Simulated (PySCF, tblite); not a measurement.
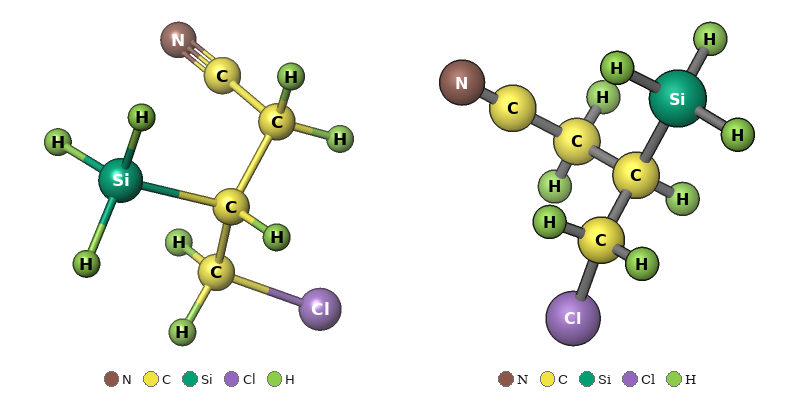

The same structure drawn twice, from different directions.

Computed geometry: GFN2-xTB optimisation. A GFN2-xTB frequency run at this geometry shows a minimum.

Identify the structure.

It has 15 atoms: 4 carbon, 8 hydrogen, 1 chlorine, 1 nitrogen and 1 silicon (C₄H₈ClNSi). As SMILES it reads `N#CC[C@@H]([SiH3])CCl`. It has no ring. Among its groups: nitrile, C–Cl bond, Si–H bond. This geometry has C1 symmetry. Coordination: 1 C linear; 3 C tetrahedral; 1 Si tetrahedral.

More results for the same structure follow; atom numbers are the same in all pictures, views and colours differ.

Geometry

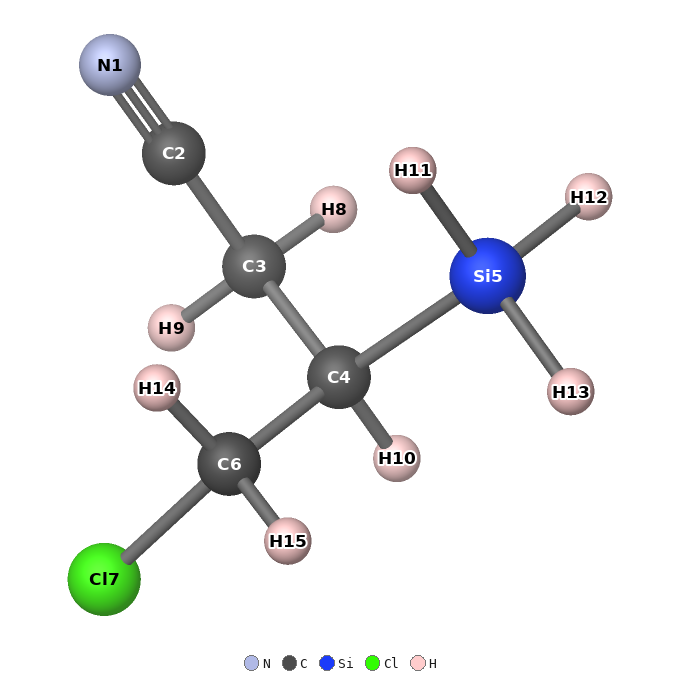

Numbered structure. A GFN2-xTB frequency run at this geometry shows a minimum.

Give these bond angles: C2–C3–C4, C2–C3–H9, C3–C4–C6, C3–C4–H10, C4–C3–H8, C4–Si5–H11, C4–Si5–H13, C4–C6–Cl7, C4–C6–H15, Si5–C4–C6, Si5–C4–H10, Cl7–C6–H15.

```
     angle  degrees
  C2–C3–C4    111.7
  C2–C3–H9    107.9
  C3–C4–C6    110.7
 C3–C4–H10    107.0
  C4–C3–H8    110.2
C4–Si5–H11    109.6
C4–Si5–H13    107.6
 C4–C6–Cl7    111.5
 C4–C6–H15    111.6
 Si5–C4–C6    110.6
Si5–C4–H10    108.6
Cl7–C6–H15    106.0
```

Electronic properties

A GFN2-xTB frequency run at this geometry shows a minimum. Method: B3LYP/def2-SVPD, gas phase (PySCF 2.14.0). Excitations: vertical, linear response.

**Estimate the lowest vertical singlet excitation.**

6.95 eV.

**Estimate the HOMO energy (Kohn–Sham orbital).**

−8.45 eV.

**What is the LUMO energy (Kohn–Sham orbital)?**

−0.45 eV.

**Estimate the dipole moment.**

3.66 D.

NMR shielding

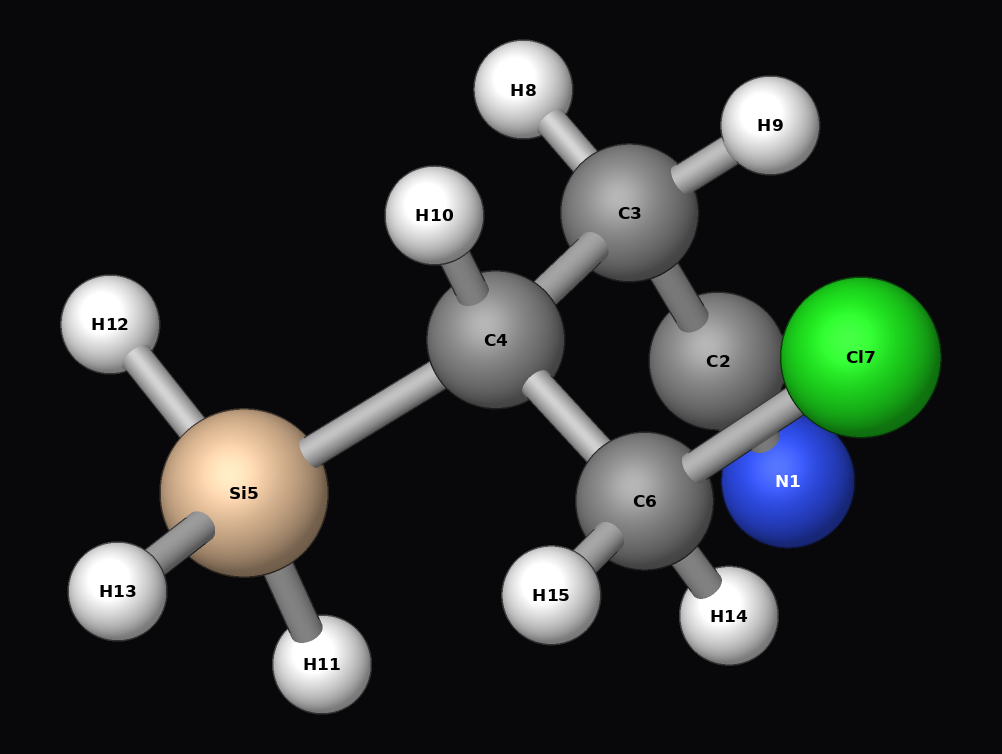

A GFN2-xTB frequency run at this geometry shows a minimum. Level of theory: GIAO PBE0/pcSseg-1 NMR shielding, non-relativistic, gas phase (PySCF 2.14.0). Principal shieldings σ11 ≤ σ22 ≤ σ33, span Ω = σ33 − σ11, skew κ = 3(σiso − σ22)/Ω.

Give the shielding tensors of the Cl atoms.

```
atom    σ11    σ22     σ33   σiso      Ω     κ
 Cl7  626.1  836.6  1083.4  848.7  457.3  0.08
```

Shieldings and span in ppm.

Polarisability

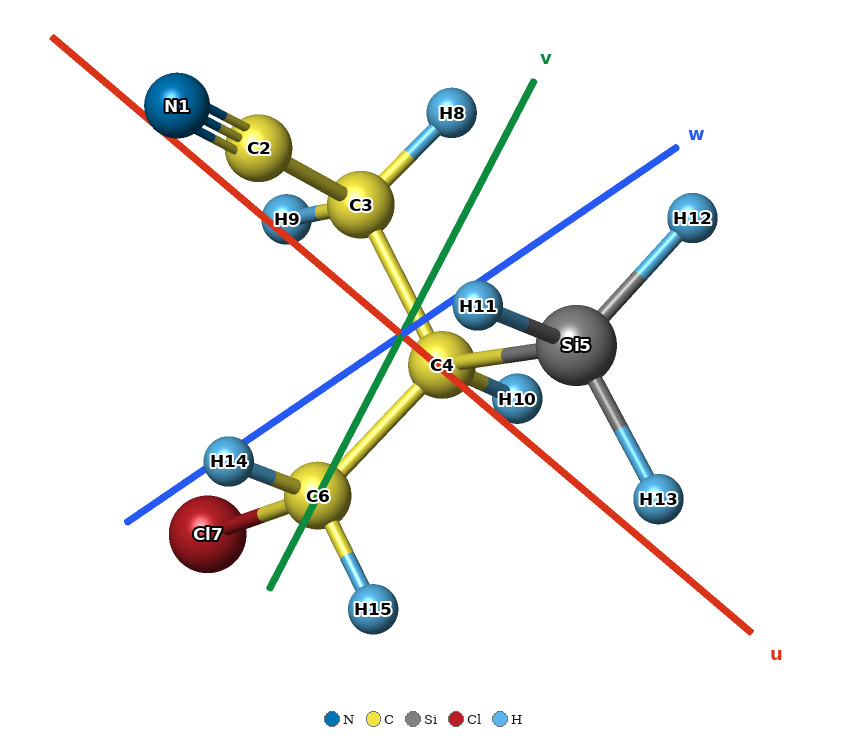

The lines u, v and w are the principal axes of the static dipole polarisability. A GFN2-xTB frequency run at this geometry shows a minimum. Computed with B3LYP/def2-SVPD (PySCF 2.14.0).

**Along which axis is the molecule most polarisable, and along which least?**

Most along w, least along v.

**Give the three principal values.**

u 91.5, v 79.7, w 103.5 bohr³; mean 91.6, anisotropy 20.5 bohr³.

The geometry is semi-empirical. Around Si such bond lengths and angles can be off by a tenth of an ångström or more and by several degrees, and values that hang on the shape move with them.

Wall times with 15 atoms in the input: PBE0/pcSseg-1 NMR shielding in PySCF, 46 s; TDDFT B3LYP/def2-SVPD in PySCF, 77 s. They ran on one thread of Arm Neoverse N1. Each time covers all that its run computed. The hosts were shared, so the times are rough.
